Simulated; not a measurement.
# Run report: TaBO (charge −1), geometry relaxation

TaBO, charge −1, multiplicity 4, computed with UKS PBE0-D4/def2-TZVPPD.

Figures and captions count atoms from 1; the log counts them from 0 in places.

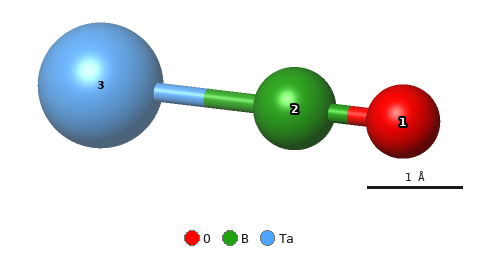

The input geometry (ball-and-stick view, seen at a tilt; atoms are numbered from 1 in the order of the input). Sticks mark near contacts.

## Key numbers

```tsv
quantity	value
outcome	converged
total energy	−4270.8740 eV
mean-field energy	−4270.8020 eV
⟨S²⟩	3.831
SCF solution under orbital rotations	stable
largest force (length of the vector) at the end	0.001 eV/Å
hardware	4 threads of Intel Xeon @ 2.50GHz (Skylake/Cascade Lake), 189 GiB of memory available, shared host
wall time	42 s (CPU time 2.5 min)
peak memory	0.38 GiB
```

## Input
```yaml
crystal:
  periodic: [false, false, false]
  atoms:
    - { symbol: O, position_ang: [0.0, 0.0, -1.57977477] }
    - { symbol: B, position_ang: [0.0, 0.0, -0.32991485] }
    - { symbol: Ta, position_ang: [0.0, 0.0, 1.90968962] }
magnetization:
  spin_polarized: true
  initial_magnetization: 3
total_charge: -1
basis:
  gaussian: { orbitals: def2-TZVPPD.json }
hamiltonian:
  xc: pbe0
  dispersion: d4
relax:
  f_tol: 0.002
  max_steps: 150
```

Launched with:
```bash
dft run input.yaml --threads 4 --pin off --max-ram 10240MiB --backend cpu --events-out ev --progress --plain --runs-dir out
```

## Output
```
The last accepted step is kept in [file] (removed where the run ends without a failure and the disk answers)
Engine: dft, x86_64-unknown-linux-gnu
Functional definition: PBE0
  parameter a = 0.25
  parameter kappa = 0.804
  parameter beta = 0.06672455060314922
  exchange = (1 - a)*pbe_x(kappa = kappa, mu = beta*pi^2/3) + a*exact_x
  correlation = pbe_c(beta = beta)
775 factors; their error is unknown
mean field evaluation 1: about -4269.9819 eV, gradient 9.1e0 eV
mean field evaluation 2: about -4269.9795 eV, gradient 1.2e1 eV
mean field evaluation 4: about -4270.7493 eV, gradient 1.5e0 eV
mean field evaluation 8: about -4270.7714 eV, gradient 8.1e-2 eV
mean field evaluation 16: about -4270.7890 eV, gradient 1.2e-3 eV
mean field evaluation 32: about -4270.6922 eV, gradient 7.0e-1 eV
mean field -4270.78903888 eV, -156.9486023339 hartree, gradient 1.7e-5 eV, S^2 3.832171; 2 other end points of the search recorded, 0 dependent functions left out
the calculation of the forces begins
reference -4270.78906624 eV, -156.9486033395 hartree; 15, 12 occupied and 121, 124 virtual orbitals, 775 factors
relax step   1: F+E_penalty+E_count = -4270.86088672 eV  Δ(F+E_penalty+E_count) = +0.000e0 eV  max|allowed force component| = 1.380e0 eV/Å  Δτ_max = 0.0000 Å  (98 SCF iters, accepted)
these checks for a lower state are left out or cut short: starts, cluster_reference, orbital_swaps, neighbouring_geometries, increment
775 factors; their error is unknown
mean field -4270.80117973 eV, -156.9490485022 hartree, gradient 2.0e-5 eV, S^2 3.831651; 0 other end points of the search recorded, 0 dependent functions left out
the calculation of the forces begins
reference -4270.80120717 eV, -156.9490495105 hartree; 15, 12 occupied and 121, 124 virtual orbitals, 775 factors
relax step   2: F+E_penalty+E_count = -4270.87317113 eV  Δ(F+E_penalty+E_count) = -1.228e-2 eV  max|allowed force component| = 3.599e-1 eV/Å  Δτ_max = 0.0078 Å  (74 SCF iters, accepted)
these checks for a lower state are left out or cut short: starts, cluster_reference, orbital_swaps, neighbouring_geometries, increment
775 factors; their error is unknown
mean field -4270.80196331 eV, -156.9490772982 hartree, gradient 2.1e-5 eV, S^2 3.831447; 0 other end points of the search recorded, 0 dependent functions left out
the calculation of the forces begins
reference -4270.80199078 eV, -156.9490783076 hartree; 15, 12 occupied and 121, 124 virtual orbitals, 775 factors
relax step   3: F+E_penalty+E_count = -4270.87400945 eV  Δ(F+E_penalty+E_count) = -8.383e-4 eV  max|allowed force component| = 1.599e-2 eV/Å  Δτ_max = 0.0028 Å  (70 SCF iters, accepted)
these checks for a lower state are left out or cut short: starts, cluster_reference, orbital_swaps, neighbouring_geometries, increment
775 factors; their error is unknown
mean field evaluation 64: about -4270.8020 eV, gradient 1.0e-1 eV
mean field -4270.80196723 eV, -156.9490774420 hartree, gradient 2.3e-6 eV, S^2 3.831456; 0 other end points of the search recorded, 0 dependent functions left out
the calculation of the forces begins
reference -4270.80199469 eV, -156.9490784513 hartree; 15, 12 occupied and 121, 124 virtual orbitals, 775 factors
relax step   4: F+E_penalty+E_count = -4270.87401105 eV  Δ(F+E_penalty+E_count) = -1.603e-6 eV  max|allowed force component| = 8.320e-4 eV/Å  Δτ_max = 0.0001 Å  (62 SCF iters, accepted)
775 factors; their error is unknown
mean field evaluation 96: about -4270.8020 eV, gradient 6.3e-5 eV
```

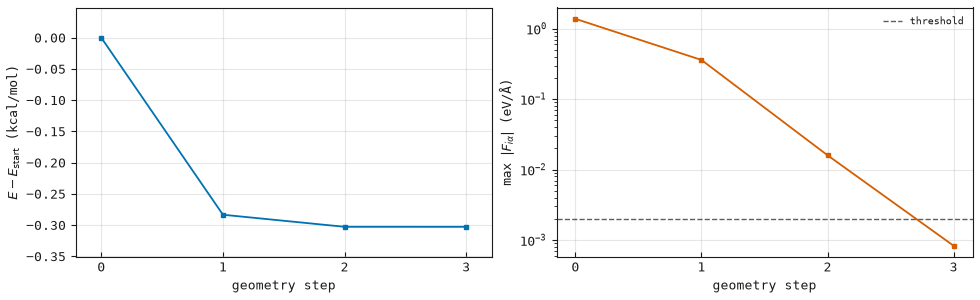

Progress of the relaxation, step by step (the first geometry is step 0 here and step 1 in the log). The energy falls by 0.30 kcal/mol in 3 geometry steps. The largest force component goes from 1.4 to 0.00083 eV/Å. B2 moves most after the best rigid fit: 0.010 Å. By element the largest moves are B 0.010 Å, O 0.008 Å, Ta 0.002 Å. Distances before and after: O1–B2 1.250 → 1.231 Å, B2–Ta3 2.240 → 2.252 Å. (Atoms are counted from 1 in the order of the input.)

```
mean field -4270.80196723 eV, -156.9490774420 hartree, gradient 2.3e-6 eV, S^2 3.831456; 3 other end points of the search recorded, 0 dependent functions left out
the calculation of the forces begins
reference -4270.80199469 eV, -156.9490784513 hartree; 15, 12 occupied and 121, 124 virtual orbitals, 775 factors
Total energy: -4270.87403851 eV, -156.9517260130 hartree
Atom 0 at     0.000000     0.000000    -1.571284 Å, force    -0.000000    -0.000000     0.000832 eV/Å
Atom 1 at    -0.000000    -0.000000    -0.340387 Å, force    -0.000000     0.000000    -0.000450 eV/Å
Atom 2 at     0.000000     0.000000     1.911672 Å, force     0.000000    -0.000000    -0.000382 eV/Å
Dipole moment:    -0.000000     0.000000     0.797537 e Å
```

## Trajectory as extended XYZ (Å, eV, eV/Å), 4 frames, from step=1 to step=4
```
3
Properties=species:S:1:pos:R:3:forces:R:3 step=1 energy=-4270.86089
O     0.0000    0.0000   -1.5798    0.0000   0.0000   1.3131
B     0.0000    0.0000   -0.3299    0.0000   0.0000  -1.3796
Ta    0.0000    0.0000    1.9097    0.0000   0.0000   0.0665
3
Properties=species:S:1:pos:R:3:forces:R:3 step=2 energy=-4270.87317
O     0.0000    0.0000   -1.5733    0.0000   0.0000   0.3409
B     0.0000    0.0000   -0.3377    0.0000   0.0000  -0.3599
Ta    0.0000    0.0000    1.9109    0.0000   0.0000   0.0190
3
Properties=species:S:1:pos:R:3:forces:R:3 step=3 energy=-4270.87401
O     0.0000    0.0000   -1.5712    0.0000   0.0000  -0.0149
B     0.0000    0.0000   -0.3405    0.0000   0.0000   0.0160
Ta    0.0000    0.0000    1.9117    0.0000   0.0000  -0.0011
3
Properties=species:S:1:pos:R:3:forces:R:3 step=4 energy=-4270.87401
O     0.0000    0.0000   -1.5713    0.0000   0.0000   0.0008
B     0.0000    0.0000   -0.3404    0.0000   0.0000  -0.0004
Ta    0.0000    0.0000    1.9117    0.0000   0.0000  -0.0004
```
